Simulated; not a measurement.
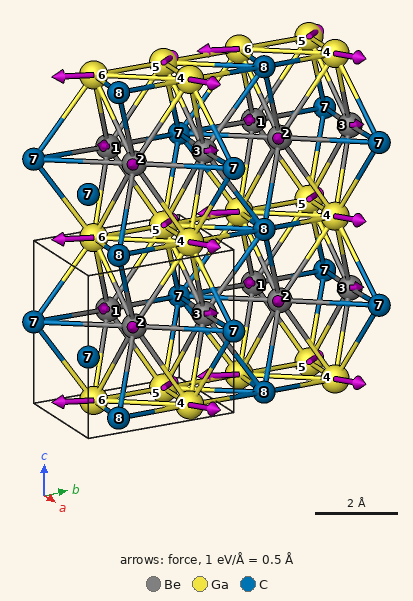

Starting geometry of solid Be3Ga3C2 (a generated structure, set up in P-6m2) (coarse preliminary run) with the computed forces as purple arrows. The picture is a ball-and-stick view of the cell of the calculation, repeated 1 × 2 × 2 with one cell outlined, seen slightly off an axis.

Method: DFT PBE, scalar-relativistic, plane waves, PAW.

Input file:
```yaml
crystal:
  lattice:
    - [5.04521576, 0.0, 0.0]
    - [-2.52260788, 4.36928502, 0.0]
    - [0.0, 0.0, 4.03287605]
  atoms:
    - { symbol: Be, position: [0.012549, 0.5062745, 0.5] }
    - { symbol: Be, position: [0.4937255, 0.5062745, 0.5] }
    - { symbol: Be, position: [0.4937255, 0.987451, 0.5] }
    - { symbol: Ga, position: [0.653332, 0.826666, 0.0] }
    - { symbol: Ga, position: [0.173334, 0.826666, 0.0] }
    - { symbol: Ga, position: [0.173334, 0.346668, 0.0] }
    - { symbol: C, position: [0.0, 0.0, 0.5] }
    - { symbol: C, position: [0.66666667, 0.33333333, 0.0] }
basis:
  ecutwfc: 420
kpoints:
  mp_grid: { grid: [6, 6, 4] }
hamiltonian:
  xc: pbe
scf:
  occupations: { method: gaussian, width: 0.1 }
  lower_state_search: "off"
output:
  forces: true
  stress: true
  eigenvalues: true
relax:
  adjacent_minimum: "off"
  f_tol: 0.04
  max_steps: 70
  cell: { stress_tol: 0.4 }
```

Launched with:
```bash
dft run input.yaml --threads 1 --pin off --max-ram 2560MiB --backend cpu --events-out ev --progress --plain --runs-dir out
```

**What follows when this structure is relaxed?**

It isn't relaxed: the largest force vector, on Ga atoms, is 2.16 eV/Å. The final displacements follow the starting forces only in part (cosine between the two patterns 0.51). After 15 accepted moves (17 points after the start) the energy has fallen by 5.900 eV per cell of the calculation. The largest force component goes from 2.2 to 0.018 eV/Å. The pressure goes from 4.69 to 0.16 GPa. The SCF was repeated twice at an unchanged geometry on a basis and grid sized afresh for the cell, which shifted the energy by 0.438 eV per cell of the calculation at most. The largest moves relative to the cell, 0.75 Å, are those of Be1, Be2 and Be3. Be2 goes along [1 −1 0]. Largest moves by element: Be 0.75 Å, Ga 0.15 Å. C stays in place. The drawn cell changes as follows: a = b 5.045 → 6.545 Å (+29.7 %), c 4.033 → 2.670 Å (−33.8 %); the volume changes by +11.4 %. Among the contacts that change: Ga4–Ga5 2.422 → 3.403 Å, Be1–C7 2.523 → 3.342 Å, Ga4–C8 2.523 → 3.273 Å, Be1–C8 2.520 → 1.802 Å. Near contacts open: Ga4–Ga5 (2.42 → 3.40 Å), Ga4–Ga6 (2.42 → 3.40 Å), Ga5–Ga6 (2.42 → 3.40 Å). Among the angles between lasting bonds that change: Be1–Ga6–Be2 59.3° → 112.1°, Ga4–Be2–Ga4 110.5° → 59.7°, Be1–Ga6–Be1 110.5° → 59.7°. The space group stays P-6m2 (No. 187). The run took 99 s on 1 thread of Intel(R) Xeon(R) 6975P-C (Granite Rapids), with other jobs on the host, peak memory 0.42 GiB.

Limits of the set-up: the k-point mesh may be coarse for a cell with partly filled bands.
